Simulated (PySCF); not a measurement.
Run report: SiNH₃ClO, single-point calculation

The run: single-point calculation of SiNH₃ClO, multiplicity 2. Method and program: CASSCF/def2-SVP, ROHF (PySCF 2.14.0).

The geometry comes from this level: PBE0-D4/def2-TZVP.

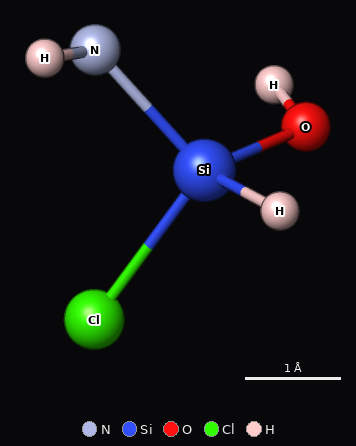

Figure 1. The structure (ball-and-stick view, seen at a tilt).

### Summary

```tsv
quantity	value
outcome	converged
total energy	−879.310676 hartree
SCF energy	−879.223300 hartree
CASSCF energy	−879.310676 hartree
correlation energy	−0.087376 hartree
basis functions	79
⟨S²⟩	0.750
hardware	1 thread of Arm Neoverse V1, 24 GiB of memory available, shared host
wall time	25 s
peak memory	0.27 GiB
```

### The input (run.py)
```python
import numpy
from pyscf import gto, scf, mp, mcscf

mol = gto.M(
    atom='mol.xyz',
    spin=1,
    max_memory=1860,
    basis='def2-svp',
    charge=0,
    verbose=3,
)

myscf = mol.ROHF()
myscf.conv_tol = 1e-10
myscf.kernel()
if not myscf.converged:
    myscf = myscf.newton().run(myscf.mo_coeff, myscf.mo_occ)

pt = mp.MP2(scf.addons.convert_to_uhf(myscf)).run()
noons, natorbs = mcscf.addons.make_natural_orbitals(pt)
print('natural occupations', numpy.round(noons[:40], 4))
cas = mcscf.CASSCF(myscf, 7, 7)
cas.fix_spin_(ss=0.75)
cas.natorb = True
cas.kernel(natorbs)
e_final = cas.e_tot
print('E(%s) = %.9f' % ('CASSCF', e_final))
```

### File mol.xyz
```
7
ClH3NOSi
N     -0.309900     1.111500    -0.879100
Si    -0.073900    -0.114300     0.330400
O      1.465600    -0.630300     0.304800
Cl    -1.390000    -1.593900    -0.221000
H     -1.151500     1.677300    -0.756300
H     -0.348600     0.280200     1.724700
H      1.869600    -0.798400    -0.549200
```

Launch command:
```bash
OMP_NUM_THREADS=1 python run.py
```

### The program's output
```
converged SCF energy = -879.223299925345
E(UMP2) = -879.788845593684  E_corr = -0.565545668339416
E(SCS-UMP2) = -879.776227884785  E_corr = -0.55292795944037
natural occupations [2.     2.     1.9999 1.9999 1.9999 1.9998 1.9998 1.9998 1.9997 1.9995
 1.9995 1.9995 1.9887 1.9862 1.983  1.9769 1.9708 1.9703 1.9694 1.9682
 1.9675 1.9667 1.9648 1.9627 0.9921 0.0306 0.0264 0.024  0.0233 0.0188
 0.017  0.016  0.014  0.0128 0.0117 0.0116 0.0106 0.0094 0.0087 0.0078]
CASSCF energy = -879.310675898720
CASCI E = -879.310675898720  E(CI) = -15.3524133248127  S^2 = 0.7500000
E(CASSCF) = -879.310675899
```
